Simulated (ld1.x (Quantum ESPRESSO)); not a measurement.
# A PAW potential for Nd, from input to tests

Do these settings give a usable potential? It is generated, then checked for transferability, scattering, ghosts and hardness.

The numbers are computed with ld1.x (Quantum ESPRESSO) 7.5 (LDA (PW92), scalar-relativistic, spin-unpolarised reference atom).

### Step 1. Settings

Typed settings, in words:

- element: neodymium (Nd, Z = 60)
- type: PAW
- frozen core: [Kr] 4d10
- valence charge: 14
- reference configuration: 4f4 5s2 5p6 5d0 6s2 6p0
- partial waves: 5s (bound): rcut 2.00, rcutus 2.45 bohr; 6s (bound): rcut 2.00, rcutus 2.45 bohr; 5p (bound): rcut 2.55, rcutus 3.05 bohr; 6p (bound, empty): rcut 2.55, rcutus 3.05 bohr; 5d (bound, empty): rcut 3.45, rcutus 4.30 bohr; 5d channel at 1.8 Ry: rcut 3.45, rcutus 4.30 bohr; 4f (bound): rcut 1.15, rcutus 1.30 bohr; 4f channel at 0.25 Ry: rcut 1.15, rcutus 1.30 bohr
- local potential: all-electron potential smoothed inside 2.15 bohr (lloc = -1)
- core correction: Bessel-smoothed model core inside 1.05 bohr
- augmentation charge: BESSEL, radius 0.85 bohr

An earlier all-electron run gives the scale for the radii.

All-electron outer shells of the reference configuration (LDA (PW92), scalar-relativistic, ld1.x):

```csv
shell,level (eV),outermost node (bohr),outermost maximum (bohr)
4p,-225.46,0.32,0.59
4d,-116.56,0.29,0.62
5s,-40.58,0.72,1.32
5p,-22.16,0.77,1.50
6s,-3.63,1.77,3.74
5d,-2.06,0.88,2.27
4f,-1.94,–,0.67
6p,-1.28,2.13,5.04
```

### Step 2. The generation run

The input, Nd.in:

```
 &input
   title='Nd', zed=60., rel=1, dft='PW', iswitch=3,
   config='[Xe] 4f4 5d0 6s2 6p0',
   nld=4, rlderiv=4.65, eminld=-5.0, emaxld=5.0, deld=0.02
 /
 &inputp
   pseudotype=3, lpaw=.true., tm=.true., lloc=-1, rcloc=2.15,
   nlcc=.true., new_core_ps=.true., rcore=1.05,
   which_augfun='BESSEL', rmatch_augfun=0.85,
   file_pseudopw='Nd.UPF', file_wfcaegen='ae.wfc', file_wfcncgen='nc.wfc', file_beta='beta', file_chi='chi', file_wfcusgen='us.wfc'
 /
8
5S  1  0   2.00   0.00  2.00  2.45  0.0
6S  2  0   2.00   0.00  2.00  2.45  0.0
5P  2  1   6.00   0.00  2.55  3.05  0.0
6P  3  1   0.00   0.00  2.55  3.05  0.0
5D  3  2   0.00   0.00  3.45  4.30  0.0
5D  3  2   0.00   1.80  3.45  4.30  0.0
4F  4  3   4.00   0.00  1.15  1.30  0.0
4F  4  3   0.00   0.25  1.15  1.30  0.0
 &test
   configts(1)='4f4 5s2 5p6 5d0 6s2 6p0'
 /
```

Started as:

```console
$ ld1.x < Nd.in > Nd.out
```

Output in Nd.out (without the banner and most projector matrices):

```text
     Program LD1 v.7.5
     --------------------------- All-electron run ----------------------------

     Nd
     scalar relativistic calculation

     atomic number is 60.00
     dft =PW   lsd =0 sic =0 latt =0  beta=0.20 tr2=1.0E-14
     Exchange-correlation= PW
                           (   1   4   0   0   0   0   0)
     mesh =1257 r(mesh) = 100.04854 a.u. xmin = -7.00 dx = 0.01250
     1 Ry =  13.60569312 eV, c = 137.03599908

     n l     nl                  e(Ry)          e(Ha)          e(eV)
     1 0     1S 1( 2.00)     -3186.9325     -1593.4662    -43360.4251
     2 0     2S 1( 2.00)      -515.5423      -257.7711     -7014.3100
     2 1     2P 1( 6.00)      -461.0799      -230.5399     -6273.3114
     3 0     3S 1( 2.00)      -111.8095       -55.9048     -1521.2458
     3 1     3P 1( 6.00)       -94.6329       -47.3165     -1287.5463
     4 0     4S 1( 2.00)       -22.2005       -11.1003      -302.0536
     4 1     4P 1( 6.00)       -16.5707        -8.2853      -225.4557
     3 2     3D 1(10.00)       -70.7455       -35.3727      -962.5415
     5 0     5S 1( 2.00)        -2.9824        -1.4912       -40.5769
     5 1     5P 1( 6.00)        -1.6290        -0.8145       -22.1639
     4 2     4D 1(10.00)        -8.5672        -4.2836      -116.5621
     4 3     4F 1( 4.00)        -0.1425        -0.0713        -1.9394
     5 2     5D 1( 0.00)        -0.1511        -0.0756        -2.0559
     6 0     6S 1( 2.00)        -0.2671        -0.1336        -3.6345
     6 1     6P 1( 0.00)        -0.0939        -0.0469        -1.2773

     final scf error:  2.0E-15 reached in  30 iterations

     Etot =  -19234.194584 Ry,   -9617.097292 Ha, -261694.548981 eV

     Ekin =   20467.362726 Ry,   10233.681363 Ha,  278472.656284 eV
     Encl =  -46729.321453 Ry,  -23364.660726 Ha, -635784.807534 eV
     Eh   =    7458.190375 Ry,    3729.095187 Ha,  101473.849495 eV
     Exc  =    -430.426232 Ry,    -215.213116 Ha,   -5856.247225 eV

     normalization and overlap integrals

     s(1S/1S) =  1.000000  <r> =   0.0236  <r2> =    0.0008  r(max) =   0.0151
     s(2S/2S) =  1.000000  <r> =   0.1010  <r2> =    0.0120  r(max) =   0.0857
     s(2P/2P) =  1.000000  <r> =   0.0888  <r2> =    0.0096  r(max) =   0.0693
     s(3S/3S) =  1.000000  <r> =   0.2667  <r2> =    0.0812  r(max) =   0.2449
     s(3P/3P) =  1.000000  <r> =   0.2647  <r2> =    0.0812  r(max) =   0.2389
     s(4S/4S) =  1.000000  <r> =   0.6076  <r2> =    0.4168  r(max) =   0.5659
     s(4P/4P) =  1.000000  <r> =   0.6435  <r2> =    0.4712  r(max) =   0.5875
     s(3D/3D) =  1.000000  <r> =   0.2418  <r2> =    0.0689  r(max) =   0.1956
     s(5S/5S) =  1.000000  <r> =   1.4712  <r2> =    2.4371  r(max) =   1.3240
     s(5P/5P) =  1.000000  <r> =   1.7308  <r2> =    3.4103  r(max) =   1.5003
     s(4D/4D) =  1.000000  <r> =   0.7075  <r2> =    0.5812  r(max) =   0.6176
     s(4F/4F) =  1.000001  <r> =   1.1268  <r2> =    1.8293  r(max) =   0.6657
     s(5D/5D) =  1.000000  <r> =   3.2834  <r2> =   13.3693  r(max) =   2.2663
     s(6S/6S) =  1.000000  <r> =   4.3755  <r2> =   21.7339  r(max) =   3.7365
     s(6P/6P) =  1.000000  <r> =   6.0387  <r2> =   41.7721  r(max) =   5.0438

     ------------------------ End of All-electron run ------------------------

     --------------------- Generating PAW atomic setup --------------------

      Generating local potential from pseudized AE potential:
      Matching radius rcloc =   2.1500

      Local pseudo, rcloc= 2.129 Estimated cut-off energy=     5.50 Ry

      Computing core charge for nlcc:

       r > 1.06 : true rho core
      Core charge pseudized with two Bessel functions
      Integrated core pseudo-charge :  20.93
      Wfc-us  5S rcutus= 2.474  Estimated cut-off energy=     9.12 Ry
      Wfc-us  6S rcutus= 2.474  Estimated cut-off energy=    18.49 Ry
      Wfc-us  5P rcutus= 3.021  Estimated cut-off energy=     9.51 Ry
      Wfc-us  6P rcutus= 3.021  Estimated cut-off energy=    17.82 Ry
      Wfc-us  5D rcutus= 4.287  Estimated cut-off energy=     6.32 Ry
      Wfc-us  5D rcutus= 4.287  Estimated cut-off energy=     7.67 Ry
      Wfc-us  4F rcutus= 1.291  Estimated cut-off energy=    94.11 Ry
      Wfc-us  4F rcutus= 1.291  Estimated cut-off energy=    96.74 Ry

     Required augmentation: BESSEL   radius:    0.850000
     Suggested rho cutoff for augmentation: 211.56 Ry

     Estimated PAW energy = -523.135821 Ryd

     The PAW screened D coefficients
     4.58899     2.84631     0.00000     0.00000     0.00000     0.00000
     0.00000     0.00000
     2.84631     1.45636     0.00000     0.00000     0.00000     0.00000
     0.00000     0.00000
     0.00000     0.00000    -0.22120     0.73730     0.00000     0.00000
     0.00000     0.00000
     0.00000     0.00000     0.73730     0.48433     0.00000     0.00000
     0.00000     0.00000
     0.00000     0.00000     0.00000     0.00000    -0.09209     0.03768
     0.00000     0.00000
     0.00000     0.00000     0.00000     0.00000     0.03768     0.26236
     0.00000     0.00000
     0.00000     0.00000     0.00000     0.00000     0.00000     0.00000
    -4.32353    -2.50439
     0.00000     0.00000     0.00000     0.00000     0.00000     0.00000
    -2.50439    -1.45039

     The PAW descreened D coefficients (US)
    -0.98633    -1.78661     0.00000     0.00000     0.00000     0.00000
     0.00000     0.00000
    -1.78661    -1.40375     0.00000     0.00000     0.00000     0.00000
     0.00000     0.00000
     0.00000     0.00000     4.82474    -1.99637     0.00000     0.00000
     0.00000     0.00000
     0.00000     0.00000    -1.99637    -2.60578     0.00000     0.00000
     0.00000     0.00000
     0.00000     0.00000     0.00000     0.00000     5.39735     3.94911
     0.00000     0.00000
     0.00000     0.00000     0.00000     0.00000     3.94911     0.92198
     0.00000     0.00000
     0.00000     0.00000     0.00000     0.00000     0.00000     0.00000
     1.06398     0.80348
     0.00000     0.00000     0.00000     0.00000     0.00000     0.00000
     0.80348     0.58451

     ------------------- End of pseudopotential generation -------------------

     [... the all-electron block is printed once more ...]


     Computing logarithmic derivative in   4.65027
     Computing logarithmic derivative in   4.65027
     Computing the partial wave expansion
     R is outside the sphere for l=    0 j= 0.00
     R is outside the sphere for l=    0 j= 0.00
     R is outside the sphere for l=    1 j= 0.00
     R is outside the sphere for l=    1 j= 0.00
     R is outside the sphere for l=    2 j= 0.00
     R is outside the sphere for l=    2 j= 0.00
     R is outside the sphere for l=    3 j= 0.00
     R is outside the sphere for l=    3 j= 0.00

     ---------------------- Testing the pseudopotential ----------------------

     Nd
     scalar relativistic calculation

     atomic number is 60.00   valence charge is 14.00
     dft = SLA  PW   NOGX NOGC   lsd =0 sic =0 latt =0  beta=0.20 tr2=1.0E-14
     mesh =1257 r(mesh) = 100.04854 xmin = -7.00 dx = 0.01250

     n l     nl             e AE (Ry)        e PS (Ry)    De AE-PS (Ry)
     4 3     4F   1( 4.00)       -0.14255       -0.14267        0.00012
     1 0     5S   1( 2.00)       -2.98235       -2.98241        0.00006
     2 1     5P   1( 6.00)       -1.62902       -1.62910        0.00008
     3 2     5D   1( 0.00)       -0.15111       -0.15116        0.00005
     2 0     6S   1( 2.00)       -0.26713       -0.26715        0.00002
     3 1     6P   1( 0.00)       -0.09388       -0.09389        0.00001

     eps = 2.6E-15  iter = 12

     Etot =  -19234.194584 Ry,   -9617.097292 Ha, -261694.548981 eV
     Etotps =  -523.135822 Ry,    -261.567911 Ha,   -7117.625450 eV

     Ekin =     222.934624 Ry,     111.467312 Ha,    3033.180079 eV
     Encl =    -417.123035 Ry,    -208.561518 Ha,   -5675.248013 eV
     Ehrt =     101.478524 Ry,      50.739262 Ha,    1380.685653 eV
     Ecxc =    -430.425934 Ry,    -215.212967 Ha,   -5856.243168 eV
     (Ecc =     -60.098562 Ry,     -30.049281 Ha,    -817.682590 eV)

     ---------------------- End of pseudopotential test ----------------------
```

Wall time 2.4 s (1 thread of Intel Xeon 6975P-C, shared host). This counts the later configuration tests of the new file too.

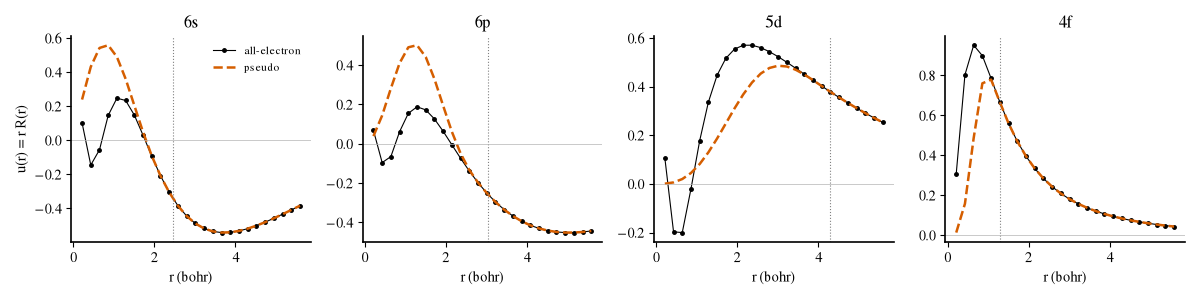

Bound waves of the atom and their pseudo partners (6s, 6p, 5d, 4f), with the matching radii dotted. The curves join 26 sampled radii, too few to resolve the innermost nodes.

### Step 3. Testing the new file in other configurations

The input, Nd.test.in:

```
 &input
   title='Nd', zed=60., rel=1, dft='PW', iswitch=2,
   config='[Xe] 4f4 5d0 6s2 6p0'
 /
 &test
   file_pseudo='Nd.UPF', nconf=10,
   configts(1)='4f4 5s2 5p6 5d0 6s2 6p0',
   configts(2)='4f4 5s2 5p6 5d0 6s1 6p0',
   configts(3)='4f4 5s2 5p6 5d0 6s0 6p0',
   configts(4)='4f3 5s2 5p6 5d0 6s0 6p0',
   configts(5)='4f4 5s2 5p6 5d0 6s1 6p1',
   configts(6)='4f4 5s2 5p5 5d0 6s2 6p0',
   configts(7)='4f4 5s2 5p6 5d1 6s0 6p0',
   configts(8)='4f4 5s2 5p6 5d0 6s0 6p2',
   configts(9)='4f4 5s2 5p6 5d0 6s2 6p0', lsdts(9)=1,
   configts(10)='4f4 5s2 5p6 5d0 6s1 6p0', lsdts(10)=1
 /
```

Started as:

```console
$ ld1.x < Nd.test.in > Nd.test.out
```

Nd.test.out, the pseudopotential blocks:

```text
     ---------------------- Testing the pseudopotential ----------------------

     Nd
     scalar relativistic calculation

     atomic number is 60.00   valence charge is 14.00
     dft =SLA  PW   NOGX NOGC   lsd =0 sic =0 latt =0  beta=0.20 tr2=1.0E-14
     mesh =1257 r(mesh) = 100.04854 xmin = -7.00 dx = 0.01250

     n l     nl             e AE (Ry)        e PS (Ry)    De AE-PS (Ry)
     4 3     4F   1( 4.00)       -0.14255       -0.14267        0.00012
     1 0     5S   1( 2.00)       -2.98235       -2.98241        0.00006
     2 1     5P   1( 6.00)       -1.62902       -1.62910        0.00008
     3 2     5D   1( 0.00)       -0.15111       -0.15116        0.00005
     2 0     6S   1( 2.00)       -0.26713       -0.26715        0.00002
     3 1     6P   1( 0.00)       -0.09388       -0.09389        0.00001

     eps = 2.6E-15  iter = 12

     Etot =  -19234.194584 Ry,   -9617.097292 Ha, -261694.548980 eV
     Etotps =  -523.135822 Ry,    -261.567911 Ha,   -7117.625450 eV

     Ekin =     222.934624 Ry,     111.467312 Ha,    3033.180079 eV
     Encl =    -417.123035 Ry,    -208.561518 Ha,   -5675.248013 eV
     Ehrt =     101.478524 Ry,      50.739262 Ha,    1380.685653 eV
     Ecxc =    -430.425934 Ry,    -215.212967 Ha,   -5856.243168 eV
     (Ecc =     -60.098562 Ry,     -30.049281 Ha,    -817.682590 eV)

     ---------------------- End of pseudopotential test ----------------------

     ---------------------- Testing the pseudopotential ----------------------

     Nd
     [...]
     n l     nl             e AE (Ry)        e PS (Ry)    De AE-PS (Ry)
     4 3     4F   1( 4.00)       -0.58186       -0.56748       -0.01438  !
     1 0     5S   1( 2.00)       -3.42683       -3.42302       -0.00381
     2 1     5P   1( 6.00)       -2.07189       -2.06462       -0.00727  !
     3 2     5D   1( 0.00)       -0.55350       -0.55068       -0.00282
     2 0     6S   1( 1.00)       -0.62104       -0.62232        0.00128
     3 1     6P   1( 0.00)       -0.39523       -0.39808        0.00286

     eps = 3.4E-15  iter = 30

     Etot =  -19233.754247 Ry,   -9616.877123 Ha, -261688.557883 eV
     Etotps =  -522.694813 Ry,    -261.347407 Ha,   -7111.625225 eV
     dEtot_ae =       0.440338 Ry
     dEtot_ps =       0.441008 Ry,   Delta E=      -0.000671 Ry

     [...]
     ---------------------- End of pseudopotential test ----------------------

     ---------------------- Testing the pseudopotential ----------------------

     Nd
     [...]
     n l     nl             e AE (Ry)        e PS (Ry)    De AE-PS (Ry)
     4 3     4F   1( 4.00)       -1.09207       -1.15413        0.06206  !
     1 0     5S   1( 2.00)       -3.94323       -3.96590        0.02267  !
     2 1     5P   1( 6.00)       -2.58370       -2.61627        0.03256  !
     3 2     5D   1( 0.00)       -1.00767       -1.02902        0.02135  !
     2 0     6S   1( 0.00)       -0.98535       -0.98840        0.00306
     3 1     6P   1( 0.00)       -0.69814       -0.68283       -0.01531  !

     eps = 7.4E-15  iter = 21

     Etot =  -19232.946895 Ry,   -9616.473447 Ha, -261677.573301 eV
     Etotps =  -521.899875 Ry,    -260.949938 Ha,   -7100.809544 eV
     dEtot_ae =       1.247689 Ry
     dEtot_ps =       1.235946 Ry,   Delta E=       0.011743 Ry

     [...]
     ---------------------- End of pseudopotential test ----------------------
```

7 tests gave no usable energy difference (4f3 5s2 5p6 5d0 6s0 6p0; 4f4 5s2 5p6 5d0 6s1 6p1; 4f4 5s2 5p5 5d0 6s2 6p0; 4f4 5s2 5p6 5d1 6s0 6p0; others); the test run stopped with "negative rho".

The tests as a table, with energies relative to 4f4 5s2 5p6 5d0 6s2 6p0.

```tsv
valence configuration	charge	ΔE all-electron (eV)	error AE − PS (meV)
4f4 5s2 5p6 5d0 6s1 6p0	+1	5.991	-9.1
4f4 5s2 5p6 5d0 6s0 6p0	+2	16.976	+160
```

### Step 4. Logarithmic derivatives

Taken from the files of the generation run. The phase is arctan(r·u′/u) with u = r·R, unwrapped, with energies in Ry. A pole is an energy at which the radial function vanishes at the test radius. The pseudo phase is shifted by a multiple of π to meet the all-electron one at the reference energy. Levels narrower than the energy grid can be missing from the poles. Left out: p, where the overlap operator is not positive , so their phases aren't trusted. The last column is the largest difference on the grid between −1 and +1 Ry.

| channel | radius (bohr) | reference (Ry) | poles AE | poles PS | window around the reference with phases within 0.05 rad (Ry) | largest difference near zero (rad) |
| --- | --- | --- | --- | --- | --- | --- |
| s | 4.65 | -0.27 | -2.99, 0.21, 2.92 | -2.99, 0.21, 2.94 | below 4.5 | 0.001 |
| d | 4.65 | -0.15 | -0.00, 1.85, 4.98 | -0.01, 1.85, 4.58 | below 0.7 | 0.063 |
| f | 4.65 | -0.14 | -0.13, 1.36, 3.61 | -0.13, 1.36, 3.62 | below 4.9 | 0.000 |

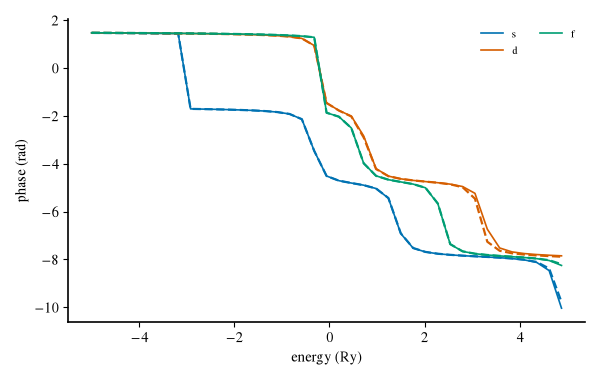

All-electron (solid) and pseudo (dashed) phases against energy.

### Step 5. Cutoff and ghost test in a Bessel basis

This step uses the generator's waves and projectors in a separate script. Basis: spherical Bessel functions vanishing at 20 bohr, q² up to the cutoff; potential fixed at the reference.

No cutoffs are read. The overlap operator is not positive in p (lowest eigenvalue -0.297), so the test is not defined there. The ghost test is not conclusive.

### Step 6. Outcome

| quantity | value |
| --- | --- |
| cutoffs | not determined |
| bound ghosts | not determined |
| largest test error (AE − PS) | +160 meV, for 4f4 5s2 5p6 5d0 6s0 6p0 (7 tests unsolved) |
| largest phase difference near zero energy, channels read | 0.063 rad |
| lowest eigenvalue of the overlap (Bessel basis) | -0.297 (p) |

**Reading.** The overlap operator is not positive definite in p, so a plane-wave run would break down once the basis is large enough. The worst unpolarised test, 4f4 5s2 5p6 5d0 6s0 6p0, is off by 160 meV on 17.0 eV; by total energies transferability rates as poor. The test run broke off, so later configurations gave nothing; the verdict rests on few tests. No cutoffs are read. Ghosts could not be judged. Of the channels read, d scatters worst near zero energy, by up to 0.06 rad. These are tests on the free atom; a crystal test is still owed.
